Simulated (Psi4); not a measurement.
# B2PLYP/def2-SVPD (density fitting for correlation) run of BPH6 (SMILES [BH3-][PH3+])

Aim: the energy change on altering one bond length of BPH6 at B2PLYP/def2-SVPD (density fitting for correlation), from 2 runs. The job is set up through an ASE script.

The results are computed with Psi4 1.11.

1 further run of the same task is left out (it didn't finish).

## (1) The system as given

BPH6 has 8 atoms, charge 0, and is taken as a singlet. As SMILES, `[BH3-][PH3+]`. Geometry: relaxed at PBE0-D4/def2-TZVP.

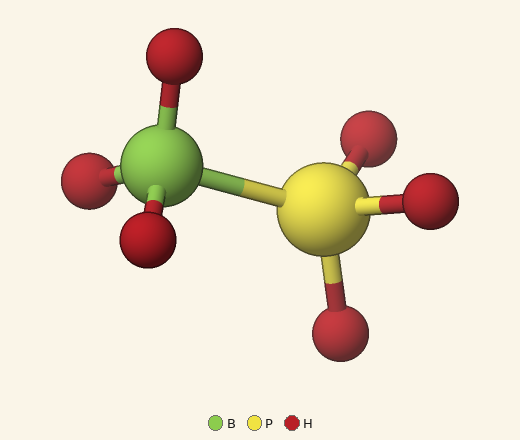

The structure, seen from a chosen angle (boron green, phosphorus yellow, hydrogen red).

## (2) The energy at B2PLYP/def2-SVPD (density fitting for correlation)

Input file bh6p.xyz:

```xyz
8
BH6P
B     -0.556100     0.227200    -0.914000
P      0.433900    -0.181600     0.667700
H     -1.693400     0.343100    -0.520100
H     -0.367800    -0.730200    -1.628000
H     -0.055500     1.254200    -1.309900
H      0.418800     0.755700     1.718800
H      1.823100    -0.380300     0.547100
H      0.089200    -1.345200     1.382600
```

Input file run.py:

```python
import numpy as np
from ase.calculators.psi4 import Psi4
from ase.io import read

mol = read('bh6p.xyz')
calc = Psi4(atoms=mol, method='b2plyp', basis='def2-SVPD', memory='1600MB', num_threads=1, charge=0, multiplicity=1, label='bh6p')
calc.psi4.set_options({'puream': True, 'e_convergence': 1e-09, 'd_convergence': 1e-08, 'scf_type': 'pk', 'dft_radial_points': 99, 'dft_spherical_points': 590, 'num_frozen_docc': 6})
mol.calc = calc

print(f'energy: {mol.get_potential_energy():.6f} eV')
```

Run with:

```console
$ python run.py
```

bh6p.dat:

```text
[...]
  Running in c1 symmetry.
[...]
  Nuclear repulsion =   59.544517156228110
[...]
  Multiplicity = 1
[...]
  Nalpha       = 13
  Nbeta        = 13
[...]
    Number of basis functions: 92
[...]
   @RKS iter   1:  -369.27044340787864   -2.70825e-01   4.25404e-03 ADIIS/DIIS
[...]
   @RKS iter   9:  -369.39088053729790   -2.13163e-11   5.70762e-09 DIIS
[...]
    Orbital Energies [Eh]
    ---------------------
    Doubly Occupied:
       1A    -78.323951     2A     -7.047964     3A     -7.005468
       4A     -5.061101     5A     -5.061101     6A     -5.058314
       7A     -0.797787     8A     -0.581663     9A     -0.502377
      10A     -0.502354    11A     -0.371422    12A     -0.360884
      13A     -0.360873
[...]
  @RKS Final Energy:  -369.39088053729790
   => Energetics <=
    Nuclear Repulsion Energy =             59.5445171562281104
    One-Electron Energy =                -625.7298716771310865
    Two-Electron Energy =                 210.8815379196839785
    DFT Exchange-Correlation Energy =     -14.0870639360789660
    Empirical Dispersion Energy =           0.0000000000000000
    VV10 Nonlocal Energy =                  0.0000000000000000
    Total Energy =                       -369.3908805372979032
[...]
 Multipole Moments:
 ------------------------------------------------------------------------------------
     Multipole            Electronic (a.u.)      Nuclear  (a.u.)        Total (a.u.)
 ------------------------------------------------------------------------------------
 L = 1.  Multiply by 2.5417464519 to convert [e a0] to [Debye]
 Dipole X            :          1.1144052           -0.2562415            0.8581637
 Dipole Y            :         -0.4605498            0.1061634           -0.3543865
 Dipole Z            :          1.7794657           -0.4084037            1.3710619
 Magnitude           :                                                    1.6558519
[...]
```

On the terminal:

```text
energy: -10053.993251 eV
```

Run time: 23 s. Hardware: 1 thread of Intel Xeon Platinum 8259CL at 2.50GHz (Skylake/Cascade Lake), shared host; peak memory 0.94 GiB.

## (3) The distorted shape

Input file run.py:

```python
import numpy as np
from ase.calculators.psi4 import Psi4
from ase import Atoms

mol = Atoms(['B', 'P', 'H', 'H', 'H', 'H', 'H', 'H'], positions=[
    [-0.706277, -0.080894, -0.795232],
    [0.283723, -0.489694, 0.786468],
    [-1.843577, 0.035006, -0.401332],
    [-0.517977, -1.038294, -1.509232],
    [-0.055500, 1.254200, -1.309900],
    [0.268623, 0.447606, 1.837568],
    [1.672923, -0.688394, 0.665868],
    [-0.060977, -1.653294, 1.501368],
])
calc = Psi4(atoms=mol, method='b2plyp', basis='def2-SVPD', memory='1600MB', num_threads=1, charge=0, multiplicity=1, label='calc')
calc.psi4.set_options({'puream': True, 'e_convergence': 1e-09, 'd_convergence': 1e-08, 'scf_type': 'pk', 'dft_radial_points': 99, 'dft_spherical_points': 590, 'num_frozen_docc': 6})
mol.calc = calc

print(f'energy: {mol.get_potential_energy():.6f} eV')
```

Run with:

```console
$ python run.py
```

calc.dat:

```text
[...]
  Running in c1 symmetry.
[...]
  Nuclear repulsion =   58.646858938689455
[...]
  Multiplicity = 1
[...]
  Nalpha       = 13
  Nbeta        = 13
[...]
    Number of basis functions: 92
[...]
   @RKS iter   1:  -369.25513702620088   -3.43154e-01   3.91512e-03 ADIIS/DIIS
[...]
   @RKS iter  10:  -369.36072670705903   -1.42109e-12   3.17870e-09 DIIS
[...]
    Orbital Energies [Eh]
    ---------------------
    Doubly Occupied:
       1A    -78.329672     2A     -7.082826     3A     -7.011019
       4A     -5.066679     5A     -5.066660     6A     -5.063971
       7A     -0.802120     8A     -0.576683     9A     -0.506186
      10A     -0.505365    11A     -0.378684    12A     -0.371035
      13A     -0.321378
[...]
  @RKS Final Energy:  -369.36072670705903
   => Energetics <=
    Nuclear Repulsion Energy =             58.6468589386894550
    One-Electron Energy =                -623.8068321998561032
    Two-Electron Energy =                 209.8483031556064020
    DFT Exchange-Correlation Energy =     -14.0490566014987390
    Empirical Dispersion Energy =           0.0000000000000000
    VV10 Nonlocal Energy =                  0.0000000000000000
    Total Energy =                       -369.3607267070590296
[...]
 Multipole Moments:
 ------------------------------------------------------------------------------------
     Multipole            Electronic (a.u.)      Nuclear  (a.u.)        Total (a.u.)
 ------------------------------------------------------------------------------------
 L = 1.  Multiply by 2.5417464519 to convert [e a0] to [Debye]
 Dipole X            :          0.8931756           -0.1272756            0.7659000
 Dipole Y            :         -0.9617170            0.3707420           -0.5909750
 Dipole Z            :          2.0002690           -0.5103969            1.4898721
 Magnitude           :                                                    1.7763933
[...]
```

Standard output:

```text
energy: -10053.187777 eV
```

Wall time 23 s (1 thread of Intel Xeon Platinum 8259CL at 2.50GHz (Skylake/Cascade Lake), shared host); peak memory 0.93 GiB.

## (4) What came out

Level: B2PLYP/def2-SVPD (density fitting for correlation), 6 core orbitals frozen.

| quantity | value |
| --- | --- |
| first shape: total energy | -369.47744 Eh |
| first shape: HOMO energy (SCF part's orbitals) | -9.82 eV |
| first shape: LUMO energy (SCF part's orbitals) | 0.85 eV |
| first shape: HOMO–LUMO gap (SCF part's orbitals) | 10.67 eV |
| distorted shape: total energy | -369.44784 Eh |
| distorted shape: HOMO energy (SCF part's orbitals) | -8.75 eV |
| distorted shape: LUMO energy (SCF part's orbitals) | 0.82 eV |
| distorted shape: HOMO–LUMO gap (SCF part's orbitals) | 9.57 eV |
| energy change with the B1–H5 bond stretched from 1.209 to 1.572 Å | 0.805 eV |

What this shows: With the B1–H5 bond stretched from 1.209 to 1.572 Å the energy rises by 0.81 eV (18.6 kcal/mol). The first shape isn't relaxed at this level, so the change isn't measured from a minimum.
